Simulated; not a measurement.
# What a change does: single-point calculation on CH$_{8}$AlBSi$_{2}$

System: CH$_{8}$AlBSi$_{2}$.
Method of run A: RKS SPW92 (LDA)/def2-TZVPP.

The geometry comes from this level: PBE0-D4/def2-TZVP. Text and figures count atoms from 1; the logs count them from 0 in places.

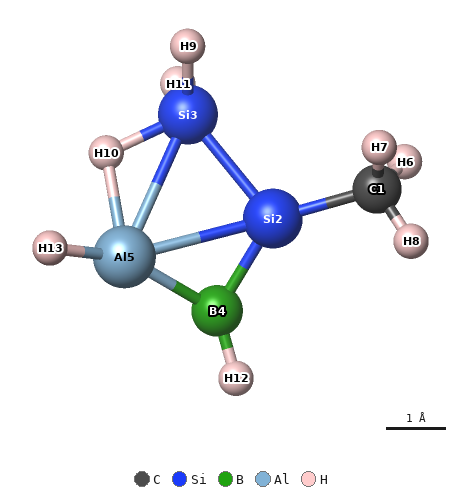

The structure (ball-and-stick view, seen on its broad side; atoms are numbered from 1 in the order of the input). Sticks mark near contacts.

## Input, run A
```yaml
crystal:
  periodic: [false, false, false]
  atoms:
    - {symbol: C, position_ang: [-2.279301, -0.488986, 0.149996]}
    - {symbol: Si, position_ang: [-0.536681, -0.036502, -0.396262]}
    - {symbol: Si, position_ang: [1.142799, -0.831065, 0.980651]}
    - {symbol: B, position_ang: [0.292421, 0.738029, -1.884537]}
    - {symbol: Al, position_ang: [1.679630, 1.405215, -0.585582]}
    - {symbol: H, position_ang: [-2.442867, -1.566593, 0.069861]}
    - {symbol: H, position_ang: [-2.456165, -0.192315, 1.186006]}
    - {symbol: H, position_ang: [-3.004450, 0.019136, -0.488305]}
    - {symbol: H, position_ang: [1.031445, -0.671194, 2.456692]}
    - {symbol: H, position_ang: [2.343109, 0.074400, 0.601261]}
    - {symbol: H, position_ang: [1.735299, -2.168108, 0.710004]}
    - {symbol: H, position_ang: [-0.141883, 1.229991, -2.879606]}
    - {symbol: H, position_ang: [2.657245, 2.453195, 0.094621]}
basis:
  gaussian: {orbitals: def2-TZVPP}
hamiltonian: {xc: lda}
output: {orbitals: {seedname: orbitals}}
```

Hardware: 4 CPU threads, shared host.

## Output (run A)
```
Functional definition: SPW92
  exchange = slater_x
  correlation = pw_c
1666 factors; their error is unknown
mean field evaluation 1: about -24066.0785 eV, gradient 8.2e1 eV
mean field evaluation 2: about -23993.5598 eV, gradient 1.5e2 eV
mean field evaluation 4: about -24083.5777 eV, gradient 2.0e1 eV
mean field evaluation 8: about -24084.9718 eV, gradient 2.7e-1 eV
mean field evaluation 16: about -24084.9264 eV, gradient 2.0e-3 eV
mean field -24084.92644328 eV, -885.1047214411 hartree, gradient 4.7e-5 eV, S^2 0.000000; 0 other end points of the search recorded, 0 dependent functions left out
reference -24084.92649638 eV, -885.1047233924 hartree; 30, 30 occupied and 270, 270 virtual orbitals, 1666 factors
Total energy: -24084.92649638 eV, -885.1047233924 hartree
```

The input of run B differs as follows (lines with − go, lines with + come):
```diff
-hamiltonian: {xc: lda}
+hamiltonian: {xc: hse06, dispersion: d4}
```

What does this change do to the results?

The total energies belong to different models, so their difference says nothing on which is more stable or more accurate. The HOMO goes from −5.24 to −5.52 eV. The LUMO goes from −2.41 to −1.84 eV.

## Output (run B)
```
Functional definition: HSE06
  parameter a = 0.25
  parameter omega = 0.11/bohr
  exchange = pbe_x - a*pbe_x_sr(omega) + a*exact_x_sr(omega)
  correlation = pbe_c
1703 factors; their error is unknown
149 factors; integrals over basis functions are off by at most 4.7e-7 eV
mean field evaluation 1: about -24171.2436 eV, gradient 6.4e1 eV
mean field evaluation 2: about -24148.4729 eV, gradient 9.4e1 eV
mean field evaluation 4: about -24182.6052 eV, gradient 8.2e0 eV
mean field evaluation 8: about -24182.8076 eV, gradient 3.1e-1 eV
mean field evaluation 16: about -24182.8443 eV, gradient 5.8e-4 eV
mean field -24182.84426096 eV, -888.7031348698 hartree, gradient 5.0e-5 eV, S^2 0.000000; 0 other end points of the search recorded, 0 dependent functions left out
reference -24182.84431758 eV, -888.7031369503 hartree; 30, 30 occupied and 270, 270 virtual orbitals, 1703 factors
Total energy: -24183.12174104 eV, -888.7133320745 hartree
```

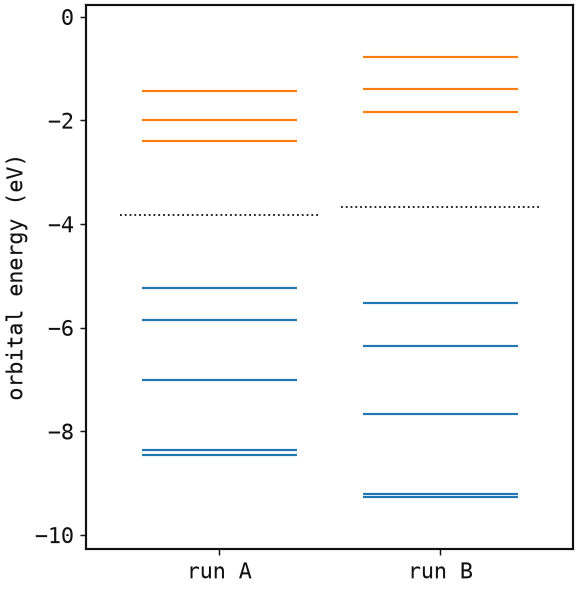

The five highest filled and three lowest empty orbital energies of the two runs; the dotted lines part filled from empty levels. The HOMO–LUMO gap is 2.83 eV in run A and 3.68 eV in run B.

## The two runs side by side

| quantity | run A | run B |
| --- | --- | --- |
| outcome | converged | converged |
| total energy (hartree) | −885.104723 | −888.713332 |
| HOMO (eV) | −5.24 | −5.52 |
| LUMO (eV) | −2.41 | −1.84 |
| basis functions | 300 | 300 |
| wall time (shared host) | 1.4 s | 3.5 s |
